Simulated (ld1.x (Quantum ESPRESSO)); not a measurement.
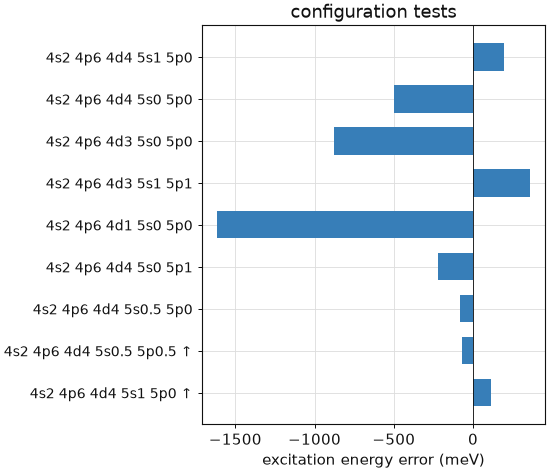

**Figure 1.** Errors, all-electron minus pseudo, of the energies of valence configurations relative to the unpolarised reference 4s2 4p6 4d4 5s0.5 5p0.5. An arrow marks spin-polarised runs filled by Hund’s rule.

- Worst configuration: 4s2 4p6 4d1 5s0 5p0 (charge +4): the error is -1615 meV on an all-electron energy of +82.49 eV relative to the reference, or 2 %. Note that the pseudo-atom misses its own reference levels by up to 0.49 eV.
- Errors in meV: 4s2 4p6 4d4 5s1 5p0: +195; 4s2 4p6 4d4 5s0 5p0: -498; 4s2 4p6 4d3 5s0 5p0: -876; 4s2 4p6 4d3 5s1 5p1: +358; 4s2 4p6 4d1 5s0 5p0: -1615; 4s2 4p6 4d4 5s0 5p1: -224; 4s2 4p6 4d4 5s0.5 5p0: -84; 4s2 4p6 4d4 5s0.5 5p0.5 ↑: -73; 4s2 4p6 4d4 5s1 5p0 ↑: +116.
- Configurations within 10 meV and within 50 meV: 0 and 0 of 9.

**Run report: Nb, pseudopotential generation (part 1 of 2)**

- system: niobium (Nb, Z = 41), core [Ar] 3d10, reference valence 4s2 4p6 4d4 5s0.5 5p0.5, valence charge 13.
- method: RRKJ potential, LDA (PZ), non-relativistic, made with ld1.x (Quantum ESPRESSO) 7.5

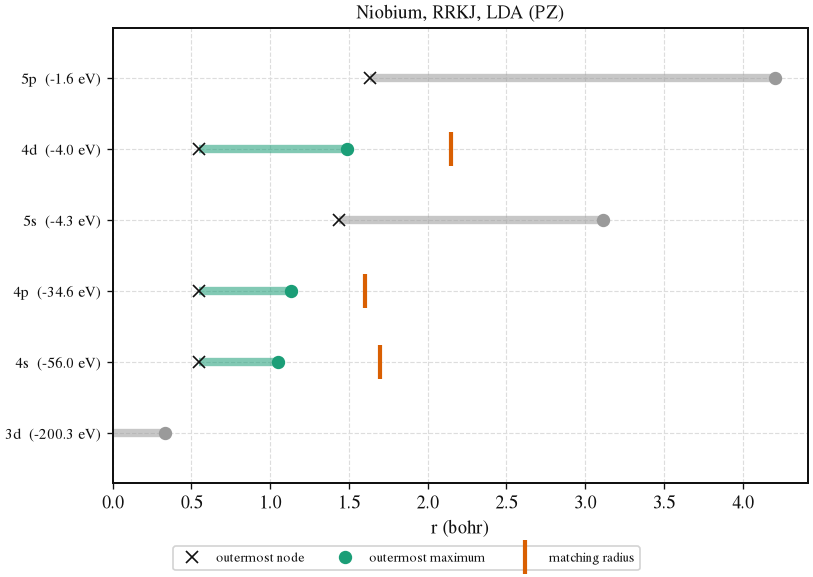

**Figure 2.** Outer shells of the all-electron reference atom: each bar runs from the outermost node (or the nucleus) to the outermost maximum of u(r); the tick is the radius chosen for the pseudo-wave. Shells without a tick have no pseudo-wave of their own. Levels, nodes and maxima are from ld1.x, non-relativistic.

- Radii against the shells: 4s: 1.70 bohr, outside the maximum; 4p: 1.60 bohr, outside the maximum; 4d: 2.15 bohr, outside the maximum.

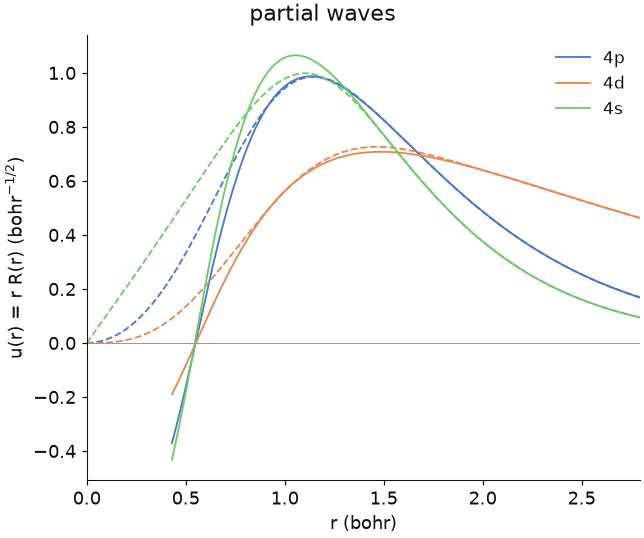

**Figure 3.** Pseudo-waves (dashed) against the all-electron radial functions (solid). The innermost oscillations of some all-electron curves aren't drawn. Reference configuration 4s2 4p6 4d4 5s0.5 5p0.5.

- Matching radii: 4p at 1.60 bohr; 4d at 2.15 bohr; 4s at 1.70 bohr. The curves merge smoothly, so the plot gives these only roughly.
- Nodes of the pseudo-waves: 4p has no node; 4d has no node; 4s has no node.
- Cutoffs needed: 55 Ry (loose) and 90 Ry (tight), as the cutoffs, on a coarse ladder, from which the occupation-weighted sum of valence levels, in a spherical-Bessel basis at the reference potential, stays within 10 and 1 mRy of its value at 400 Ry. The potential isn't sound: the pseudo-atom misses its own reference levels by up to 0.49 eV.

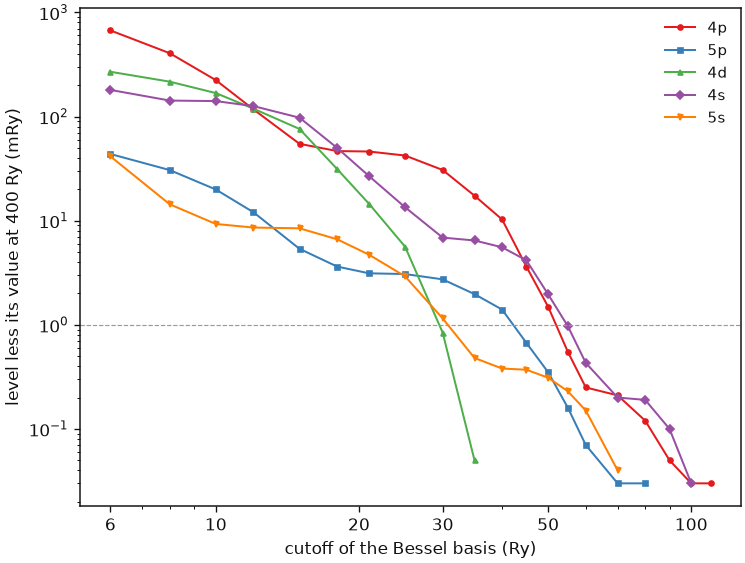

**Figure 4.** The pseudo-atom Hamiltonian at the reference potential is diagonalised in spherical Bessel functions (20 bohr box) up to the cutoff. Curves: distance of each valence level from its value at 400 Ry.

- Cutoffs from which each level stays within 1 mRy: 4p: 55 Ry; 5p: 45 Ry; 4d: 30 Ry; 4s: 55 Ry; 5s: 35 Ry.
- Cutoffs for 10 and 1 mRy in the occupation-weighted sum of levels: 55 Ry and 90 Ry, on the ladder of cutoffs that was run.

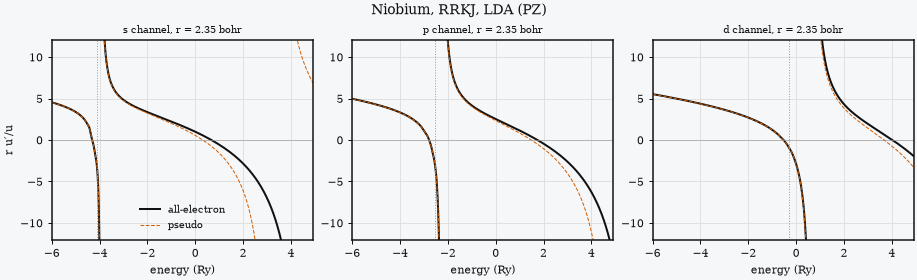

**Figure 5.** Logarithmic derivatives r u′/u at the test radius against energy, all-electron atom (solid) and pseudo-atom (dashed). Here u = r R(r). The dotted line marks the reference energy of the channel.

- Ghost states: the plot shows none: pseudo and all-electron curves have the same branches in all channels drawn. The separate test gives: no ghost state below the valence levels in the p, d, s, f channels.
- Zeros of the logarithmic derivative: s: all-electron -4.3 and 0.7 Ry, pseudo -4.3 and 0.3 Ry; p: all-electron -2.8 and 1.7 Ry, pseudo -2.8 and 1.5 Ry; d: all-electron -0.5 and 4.0 Ry, pseudo -0.5 and 3.7 Ry.

Input and output of the run follow.

**The input**
```
 &input
   title='Nb', zed=41., rel=0, dft='PZ', iswitch=3,
   config='[Kr] 4d4 5s0.5 5p0.5',
   nld=3, rlderiv=2.35, eminld=-6.0, emaxld=5.0, deld=0.02
 /
 &inputp
   pseudotype=2, tm=.false., lloc=0,
   nlcc=.true., rcore=0.75,
   file_pseudopw='Nb.UPF', file_wfcaegen='ae.wfc', file_wfcncgen='nc.wfc', file_beta='beta', file_chi='chi'
 /
3
4P  2  1   6.00   0.00  1.60  1.60  0.0
4D  3  2   4.00   0.00  2.15  2.15  0.0
4S  1  0   2.00   0.00  1.70  1.70  0.0
 &test
   configts(1)='4s2 4p6 4d4 5s0.5 5p0.5'
 /
```

**Input of the test run**
```
 &input
   title='Nb', zed=41., rel=0, dft='PZ', iswitch=2,
   config='[Kr] 4d4 5s0.5 5p0.5'
 /
 &test
   file_pseudo='Nb.UPF', nconf=10,
   configts(1)='4s2 4p6 4d4 5s0.5 5p0.5',
   configts(2)='4s2 4p6 4d4 5s1 5p0',
   configts(3)='4s2 4p6 4d4 5s0 5p0',
   configts(4)='4s2 4p6 4d3 5s0 5p0',
   configts(5)='4s2 4p6 4d3 5s1 5p1',
   configts(6)='4s2 4p6 4d1 5s0 5p0',
   configts(7)='4s2 4p6 4d4 5s0 5p1',
   configts(8)='4s2 4p6 4d4 5s0.5 5p0',
   configts(9)='4s2 4p6 4d4 5s0.5 5p0.5', lsdts(9)=1,
   configts(10)='4s2 4p6 4d4 5s1 5p0', lsdts(10)=1
 /
```

Launched with:
```bash
ld1.x < Nb.in > Nb.out
```

**The program's output**
```
     Program LD1 v.7.5
     --------------------------- All-electron run ----------------------------

     Nb

     atomic number is 41.00
     dft =PZ   lsd =0 sic =0 latt =0  beta=0.20 tr2=1.0E-14
     Exchange-correlation= PZ
                           (   1   1   0   0   0   0   0)
     mesh =1227 r(mesh) = 100.62774 a.u. xmin = -7.00 dx = 0.01250
     1 Ry =  13.60569312 eV

     n l     nl                  e(Ry)          e(Ha)          e(eV)
     1 0     1S 1( 2.00)     -1347.5724      -673.7862    -18334.6564
     2 0     2S 1( 2.00)      -185.5268       -92.7634     -2524.2207
     2 1     2P 1( 6.00)      -170.5896       -85.2948     -2320.9897
     3 0     3S 1( 2.00)       -30.8323       -15.4161      -419.4942
     3 1     3P 1( 6.00)       -25.1505       -12.5752      -342.1899
     4 0     4S 1( 2.00)        -4.1181        -2.0591       -56.0297
     4 1     4P 1( 6.00)        -2.5451        -1.2725       -34.6277
     3 2     3D 1(10.00)       -14.7244        -7.3622      -200.3352
     4 2     4D 1( 4.00)        -0.2923        -0.1461        -3.9768
     5 0     5S 1( 0.50)        -0.3192        -0.1596        -4.3435
     5 1     5P 1( 0.50)        -0.1144        -0.0572        -1.5569

     final scf error:  5.7E-15 reached in  40 iterations

     Etot =   -7502.255620 Ry,   -3751.127810 Ha, -102073.387689 eV

     Ekin =    7496.909613 Ry,    3748.454806 Ha,  102000.651565 eV
     Encl =  -17874.985594 Ry,   -8937.492797 Ha, -243201.568569 eV
     Eh   =    3101.140904 Ry,    1550.570452 Ha,   42193.171475 eV
     Exc  =    -225.320543 Ry,    -112.660271 Ha,   -3065.642160 eV

     normalization and overlap integrals

     s(1S/1S) =  1.000000  <r> =   0.0372  <r2> =    0.0019  r(max) =   0.0247
     s(2S/2S) =  1.000000  <r> =   0.1631  <r2> =    0.0313  r(max) =   0.1386
     s(2P/2P) =  1.000000  <r> =   0.1398  <r2> =    0.0238  r(max) =   0.1080
     s(3S/3S) =  1.000000  <r> =   0.4559  <r2> =    0.2380  r(max) =   0.4061
     s(3P/3P) =  1.000000  <r> =   0.4515  <r2> =    0.2373  r(max) =   0.3961
     s(4S/4S) =  1.000000  <r> =   1.1861  <r2> =    1.5978  r(max) =   1.0501
     s(4P/4P) =  1.000000  <r> =   1.3134  <r2> =    1.9842  r(max) =   1.1319
     s(3D/3D) =  1.000000  <r> =   0.4324  <r2> =    0.2253  r(max) =   0.3325
     s(4D/4D) =  1.000000  <r> =   2.1460  <r2> =    5.8239  r(max) =   1.4902
     s(5S/5S) =  1.000000  <r> =   3.7656  <r2> =   16.2891  r(max) =   3.1156
     s(5P/5P) =  1.000000  <r> =   5.2834  <r2> =   32.6700  r(max) =   4.2056

     ------------------------ End of All-electron run ------------------------

     --------------------- Generating NC pseudopotential ---------------------

      Generating local pot.: lloc=0, matching radius rcloc =   1.7000

      Computing core charge for nlcc:

       r > 0.76 : true rho core
       r < 0.76 : rho core = a sin(br)/r    a=  24.30  b=   3.57

      Integrated core pseudo-charge :   7.57

      Wfc   4P  rcut= 1.586  Estimated cut-off energy=       71.34 Ry
      This function has    0 nodes for 0 < r <    1.586

      Wfc   4D  rcut= 2.141  Estimated cut-off energy=       50.78 Ry
      This function has    0 nodes for 0 < r <    2.141

     ------------------- End of pseudopotential generation -------------------

     --------------------------- All-electron run ----------------------------

     Nb

     atomic number is 41.00
     dft =PZ   lsd =0 sic =0 latt =0  beta=0.20 tr2=1.0E-14
     Exchange-correlation= PZ
                           (   1   1   0   0   0   0   0)
     mesh =1227 r(mesh) = 100.62774 a.u. xmin = -7.00 dx = 0.01250
     1 Ry =  13.60569312 eV

     n l     nl                  e(Ry)          e(Ha)          e(eV)
     1 0     1S 1( 2.00)     -1347.5724      -673.7862    -18334.6564
     2 0     2S 1( 2.00)      -185.5268       -92.7634     -2524.2207
     2 1     2P 1( 6.00)      -170.5896       -85.2948     -2320.9897
     3 0     3S 1( 2.00)       -30.8323       -15.4161      -419.4942
     3 1     3P 1( 6.00)       -25.1505       -12.5752      -342.1899
     4 0     4S 1( 2.00)        -4.1181        -2.0591       -56.0297
     4 1     4P 1( 6.00)        -2.5451        -1.2725       -34.6277
     3 2     3D 1(10.00)       -14.7244        -7.3622      -200.3352
     4 2     4D 1( 4.00)        -0.2923        -0.1461        -3.9768
     5 0     5S 1( 0.50)        -0.3192        -0.1596        -4.3435
     5 1     5P 1( 0.50)        -0.1144        -0.0572        -1.5569

     final scf error:  5.7E-15 reached in  40 iterations

     Etot =   -7502.255620 Ry,   -3751.127810 Ha, -102073.387689 eV

     Ekin =    7496.909613 Ry,    3748.454806 Ha,  102000.651565 eV
     Encl =  -17874.985594 Ry,   -8937.492797 Ha, -243201.568569 eV
     Eh   =    3101.140904 Ry,    1550.570452 Ha,   42193.171475 eV
     Exc  =    -225.320543 Ry,    -112.660271 Ha,   -3065.642160 eV

     normalization and overlap integrals

     s(1S/1S) =  1.000000  <r> =   0.0372  <r2> =    0.0019  r(max) =   0.0247
     s(2S/2S) =  1.000000  <r> =   0.1631  <r2> =    0.0313  r(max) =   0.1386
     s(2P/2P) =  1.000000  <r> =   0.1398  <r2> =    0.0238  r(max) =   0.1080
     s(3S/3S) =  1.000000  <r> =   0.4559  <r2> =    0.2380  r(max) =   0.4061
     s(3P/3P) =  1.000000  <r> =   0.4515  <r2> =    0.2373  r(max) =   0.3961
     s(4S/4S) =  1.000000  <r> =   1.1861  <r2> =    1.5978  r(max) =   1.0501
     s(4P/4P) =  1.000000  <r> =   1.3134  <r2> =    1.9842  r(max) =   1.1319
     s(3D/3D) =  1.000000  <r> =   0.4324  <r2> =    0.2253  r(max) =   0.3325
     s(4D/4D) =  1.000000  <r> =   2.1460  <r2> =    5.8239  r(max) =   1.4902
     s(5S/5S) =  1.000000  <r> =   3.7656  <r2> =   16.2891  r(max) =   3.1156
     s(5P/5P) =  1.000000  <r> =   5.2834  <r2> =   32.6700  r(max) =   4.2056

     ------------------------ End of All-electron run ------------------------

     Computing logarithmic derivative in   2.35184
     Computing logarithmic derivative in   2.35184
     Computing the partial wave expansion
       no projector for channel:   0
     R is outside the sphere for l=    1 j= 0.00
     R is outside the sphere for l=    2 j= 0.00

     ---------------------- Testing the pseudopotential ----------------------

     Nb

     atomic number is 41.00   valence charge is 13.00
     dft =PZ   lsd =0 sic =0 latt =0  beta=0.20 tr2=1.0E-14
     mesh =1227 r(mesh) = 100.62774 xmin = -7.00 dx = 0.01250

     n l     nl             e AE (Ry)        e PS (Ry)    De AE-PS (Ry)
     1 0     4S   1( 2.00)       -4.11811       -4.11811        0.00000
     2 1     4P   1( 6.00)       -2.54509       -2.54509       -0.00000
     3 2     4D   1( 4.00)       -0.29229       -0.29229       -0.00000
     2 0     5S   1( 0.50)       -0.31924       -0.35508        0.03584  !
     3 1     5P   1( 0.50)       -0.11443       -0.11923        0.00480

     eps = 2.2E-15  iter = 22

     Etot =   -7502.255620 Ry,   -3751.127810 Ha, -102073.387689 eV
     Etotps =  -128.079290 Ry,     -64.039645 Ha,   -1742.607509 eV

     Ekin =      35.479719 Ry,      17.739860 Ha,     482.726170 eV
     Encl =    -222.008349 Ry,    -111.004175 Ha,   -3020.577472 eV
     Ehrt =      91.744183 Ry,      45.872091 Ha,    1248.243197 eV
     Ecxc =     -30.257564 Ry,     -15.128782 Ha,    -411.675137 eV
     (Ecc =     -14.681080 Ry,      -7.340540 Ha,    -199.746272 eV)
     Epseu=      -3.037278 Ry,      -1.518639 Ha,     -41.324266 eV

     ---------------------- End of pseudopotential test ----------------------
```

**Output of the test run (extracts)**
```
     ---------------------- Testing the pseudopotential ----------------------

     Nb

     atomic number is 41.00   valence charge is 13.00
     dft =PZ   lsd =0 sic =0 latt =0  beta=0.20 tr2=1.0E-14
     mesh =1227 r(mesh) = 100.62774 xmin = -7.00 dx = 0.01250

     n l     nl             e AE (Ry)        e PS (Ry)    De AE-PS (Ry)
     1 0     4S   1( 2.00)       -4.11811       -4.11811       -0.00000
     2 1     4P   1( 6.00)       -2.54509       -2.54509       -0.00000
     3 2     4D   1( 4.00)       -0.29229       -0.29229       -0.00000
     2 0     5S   1( 0.50)       -0.31924       -0.35508        0.03584  !
     3 1     5P   1( 0.50)       -0.11443       -0.11923        0.00480

     eps = 3.9E-15  iter = 20

     Etot =   -7502.255620 Ry,   -3751.127810 Ha, -102073.387689 eV
     Etotps =  -128.079288 Ry,     -64.039644 Ha,   -1742.607491 eV

     Ekin =      35.479720 Ry,      17.739860 Ha,     482.726188 eV
     Encl =    -222.008349 Ry,    -111.004175 Ha,   -3020.577474 eV
     Ehrt =      91.744183 Ry,      45.872091 Ha,    1248.243196 eV
     Ecxc =     -30.257564 Ry,     -15.128782 Ha,    -411.675137 eV
     (Ecc =     -14.681080 Ry,      -7.340540 Ha,    -199.746272 eV)
     Epseu=      -3.037277 Ry,      -1.518639 Ha,     -41.324265 eV

     ---------------------- End of pseudopotential test ----------------------

     ---------------------- Testing the pseudopotential ----------------------

     Nb

     atomic number is 41.00   valence charge is 13.00
     dft =PZ   lsd =0 sic =0 latt =0  beta=0.20 tr2=1.0E-14
     mesh =1227 r(mesh) = 100.62774 xmin = -7.00 dx = 0.01250

     n l     nl             e AE (Ry)        e PS (Ry)    De AE-PS (Ry)
     1 0     4S   1( 2.00)       -4.07302       -4.06625       -0.00676  !
     2 1     4P   1( 6.00)       -2.49978       -2.49420       -0.00558  !
     3 2     4D   1( 4.00)       -0.25068       -0.24709       -0.00359
     2 0     5S   1( 1.00)       -0.28919       -0.32173        0.03254  !
     3 1     5P   1( 0.00)       -0.08858       -0.09548        0.00690  !

     eps = 5.2E-15  iter = 15

     Etot =   -7502.356835 Ry,   -3751.178417 Ha, -102074.764790 eV
     Etotps =  -128.194807 Ry,     -64.097403 Ha,   -1744.179203 eV
     dEtot_ae =      -0.101215 Ry
     dEtot_ps =      -0.115519 Ry,   Delta E=       0.014304 Ry

     Ekin =      35.333103 Ry,      17.666551 Ha,     480.731352 eV
     Encl =    -222.587155 Ry,    -111.293577 Ha,   -3028.452521 eV
     Ehrt =      92.374642 Ry,      46.187321 Ha,    1256.821032 eV
     Ecxc =     -30.314941 Ry,     -15.157470 Ha,    -412.455778 eV
     (Ecc =     -14.681080 Ry,      -7.340540 Ha,    -199.746272 eV)
     Epseu=      -3.000456 Ry,      -1.500228 Ha,     -40.823288 eV

     ---------------------- End of pseudopotential test ----------------------

     ---------------------- Testing the pseudopotential ----------------------

     Nb

     atomic number is 41.00   valence charge is 13.00
     dft =PZ   lsd =0 sic =0 latt =0  beta=0.20 tr2=1.0E-14
     mesh =1227 r(mesh) = 100.62774 xmin = -7.00 dx = 0.01250

     n l     nl             e AE (Ry)        e PS (Ry)    De AE-PS (Ry)
     1 0     4S   1( 2.00)       -4.54509       -4.57653        0.03145  !
     2 1     4P   1( 6.00)       -2.97349       -3.00257        0.02908  !
     3 2     4D   1( 4.00)       -0.71176       -0.73708        0.02533  !
     2 0     5S   1( 0.00)       -0.68458       -0.75755        0.07297  !
     3 1     5P   1( 0.00)       -0.42580       -0.46884        0.04304  !

     eps = 2.0E-15  iter = 20

     Etot =   -7501.873304 Ry,   -3750.936652 Ha, -102068.186023 eV
     Etotps =  -127.660377 Ry,     -63.830189 Ha,   -1736.907914 eV
     dEtot_ae =       0.382315 Ry
     dEtot_ps =       0.418911 Ry,   Delta E=      -0.036596 Ry

     Ekin =      35.525145 Ry,      17.762573 Ha,     483.344226 eV
     Encl =    -216.256322 Ry,    -108.128161 Ha,   -2942.317156 eV
     Ehrt =      86.074485 Ry,      43.037243 Ha,    1171.103033 eV
     Ecxc =     -29.940556 Ry,     -14.970278 Ha,    -407.362017 eV
     (Ecc =     -14.681080 Ry,      -7.340540 Ha,    -199.746272 eV)
     Epseu=      -3.063130 Ry,      -1.531565 Ha,     -41.676001 eV

     ---------------------- End of pseudopotential test ----------------------

     ---------------------- Testing the pseudopotential ----------------------

     Nb

     atomic number is 41.00   valence charge is 13.00
     dft =PZ   lsd =0 sic =0 latt =0  beta=0.20 tr2=1.0E-14
     mesh =1227 r(mesh) = 100.62774 xmin = -7.00 dx = 0.01250

     n l     nl             e AE (Ry)        e PS (Ry)    De AE-PS (Ry)
     1 0     4S   1( 2.00)       -5.36490       -5.39589        0.03099  !
     2 1     4P   1( 6.00)       -3.78120       -3.81093        0.02973  !
     3 2     4D   1( 3.00)       -1.44023       -1.46942        0.02919  !
     2 0     5S   1( 0.00)       -1.22739       -1.33831        0.11092  !
     3 1     5P   1( 0.00)       -0.89688       -0.96695        0.07006  !

     eps = 5.2E-15  iter = 26

     Etot =   -7500.809155 Ry,   -3750.404578 Ha, -102053.707544 eV
     Etotps =  -126.568473 Ry,     -63.284237 Ha,   -1722.051805 eV
     dEtot_ae =       1.446464 Ry
     dEtot_ps =       1.510815 Ry,   Delta E=      -0.064351 Ry

     Ekin =      34.117685 Ry,      17.058842 Ha,     464.194748 eV
     Encl =    -205.203563 Ry,    -102.601781 Ha,   -2791.936705 eV
     Ehrt =      76.834857 Ry,      38.417428 Ha,    1045.391484 eV
     Ecxc =     -29.228656 Ry,     -14.614328 Ha,    -397.676121 eV
     (Ecc =     -14.681080 Ry,      -7.340540 Ha,    -199.746272 eV)
     Epseu=      -3.088796 Ry,      -1.544398 Ha,     -42.025211 eV
```

(Continued in part 2.) Outcome of the run: generated; the pseudo-atom misses its reference levels by up to 0.49 eV (5s, which has no pseudo-wave of its own).

Timing: the calculation behind this took 1.3 s on one thread (processor not recorded).
